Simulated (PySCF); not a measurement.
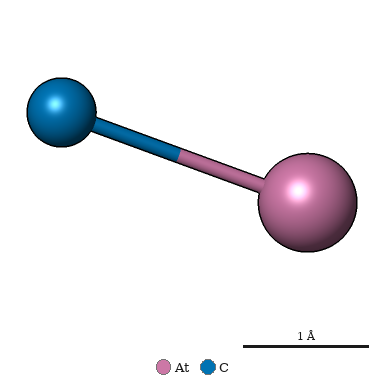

A diatomic species, drawn at its PBE0/cc-pVTZ(-PP) (UKS) bond length. The species is neutral and a spin doublet. Singly occupied orbitals: π↑. Program: PySCF 2.14.0; At cc-pVTZ-PP with ECP60, C cc-pVTZ; scalar-relativistic core potentials.

Give the equilibrium distance, the harmonic wavenumber and the dissociation energy to ground-configuration atoms with PBE0/cc-pVTZ(-PP) (UKS).

The species is CAt.

```
                  level  r_e (Å)  ω_e (cm⁻¹)  D_e (eV)
PBE0/cc-pVTZ(-PP) (UKS)    2.130         607      2.76
```
